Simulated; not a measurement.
System: NaTaO.

```
Na Ta O
1.0
     3.00348    0.00000    0.00000
    -1.50174    2.60109    0.00000
     0.00000    0.00000   33.71613
Na Ta O
6 6 6
Direct
  0.66667 0.33333 0.04503
  0.33333 0.66667 0.37836
  0.00000 0.00000 0.71170
  0.00000 0.00000 0.28830
  0.66667 0.33333 0.62164
  0.33333 0.66667 0.95497
  0.66667 0.33333 0.20252
  0.33333 0.66667 0.53585
  0.00000 0.00000 0.86919
  0.00000 0.00000 0.13081
  0.66667 0.33333 0.46415
  0.33333 0.66667 0.79748
  0.33333 0.66667 0.24094
  0.00000 0.00000 0.57427
  0.66667 0.33333 0.90761
  0.33333 0.66667 0.09239
  0.00000 0.00000 0.42573
  0.66667 0.33333 0.75906
```

Space group R-3m; a cell that goes back to a database of computed crystals (as listed there, or changed since), not necessarily the ambient phase; a generated structure, not necessarily the stable one; changed on purpose from its base cell (volume × 0.97, shape and atoms relaxed); computed pressure about 3 GPa in this cell.

Level of theory: DFT PBE, scalar-relativistic, plane waves, PAW.

**What can the converged valence pseudo-density and electron localisation function tell about the bonding?**

Ta–Ta (3.00 Å): ρ at the midpoint is about 0.26 e/Å³; the ELF is about 0.25 at the midpoint; no shared electron pair shows on this line.
The ELF has a maximum of about 0.80 in the space between the atoms, 2.3 Å from six Na atoms, on no atom or two-centre bond.

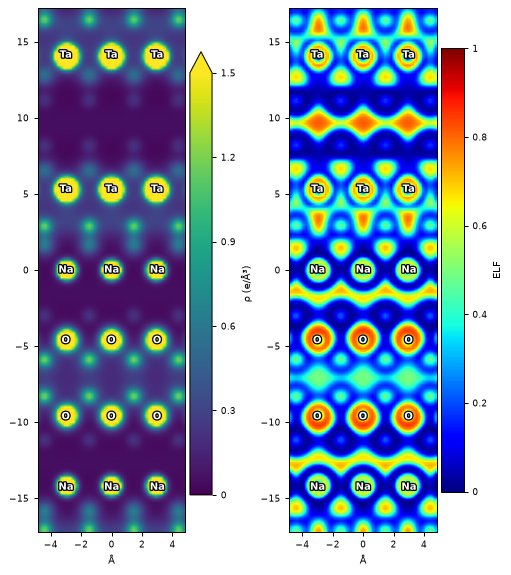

Computed valence pseudo-density and electron localisation function on the (100) plane of the conventional cell, in this order. Atoms just off the plane (Na, 0.9 Å away, Ta, 0.9 Å away and O, 0.9 Å away) can leave unmarked features too.

Core electrons are frozen (PAW), and the valence fields are smoothed inside the atomic spheres.

The PBE fixed-volume relaxation behind this (6 atoms in its input) needed 4.1 min of wall time on one thread of Arm Neoverse V1, with a peak memory of 0.68 GiB. Launch command: `dft run input.yaml --threads 1 --pin off --max-ram 2560MiB --backend cpu --events-out ev --progress --plain --runs-dir out`. The host was shared, so the time is rough. The program was a development build.
